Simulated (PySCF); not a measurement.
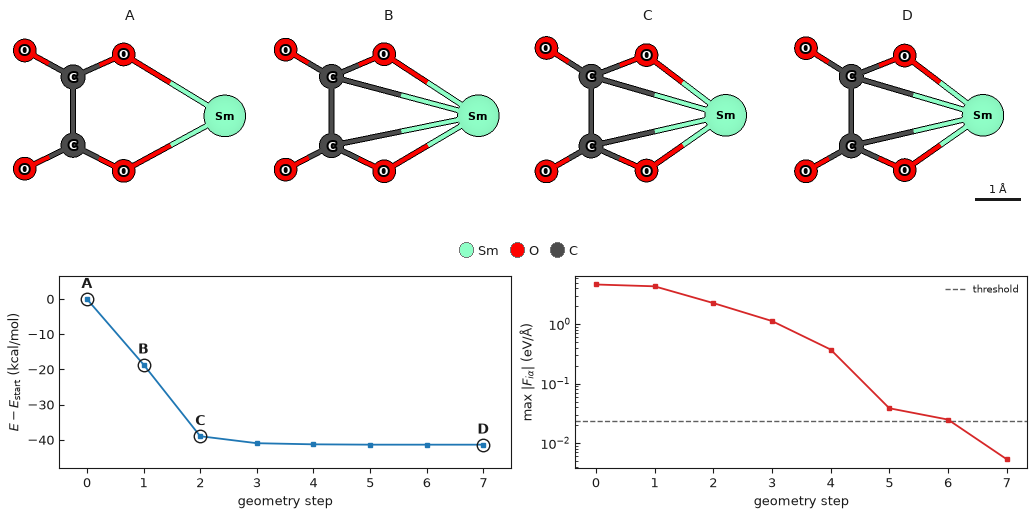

Frames of a relaxation of SmC₂O₄, marked on the history of the run. The picture is a ball-and-stick view, seen at a tilt.

Computed with RKS PBE0, Sm lcecp-0-SVP with ECP52, O def2-SVP, C def2-SVP; non-relativistic Hamiltonian with scalar-relativistic core potentials; density fitting (PySCF 2.14.0). Set-up: symmetry kept (C2v).

Question: What happens along the run?

Answer: The Sm atom moves most after the best rigid fit: 0.43 Å. By element the largest moves are Sm 0.43 Å, O 0.11 Å, C 0.03 Å. Among the contacts that change: O–Sm 2.657 → 2.210 Å, C–Sm 3.538 → 3.098 Å, C–O 1.275 → 1.320 Å, C–O 1.239 → 1.201 Å. Among the angles between lasting bonds that change: O–Sm–O 60.1° → 72.6°, Sm–O–C 124.4° → 120.6°, C–C–O 117.4° → 120.8°. Over 7 geometry steps the energy falls by 41.4 kcal/mol. Largest force component: 4.6 eV/Å at the start, 0.0054 eV/Å at the end. From step 0 to 1: the Sm atom moves most (0.12 Å), energy −18.6 kcal/mol. From step 1 to 2: the Sm atom moves most (0.26 Å), energy −20.3 kcal/mol. From step 2 to 7: the Sm atom moves most (0.04 Å), energy −2.40 kcal/mol.

```tsv
step	E − E(0), kcal/mol	largest force component, eV/Å
0	0.00	4.6403
1	-18.61	4.3242
2	-38.95	2.2638
3	-40.94	1.1292
4	-41.25	0.3746
5	-41.35	0.0386
6	-41.35	0.0249
7	-41.35	0.0054
```

Cost: the PySCF run behind this (7 atoms in its input) took 41 s on 2 threads of Arm Neoverse V1. The host was shared, so the time is rough.
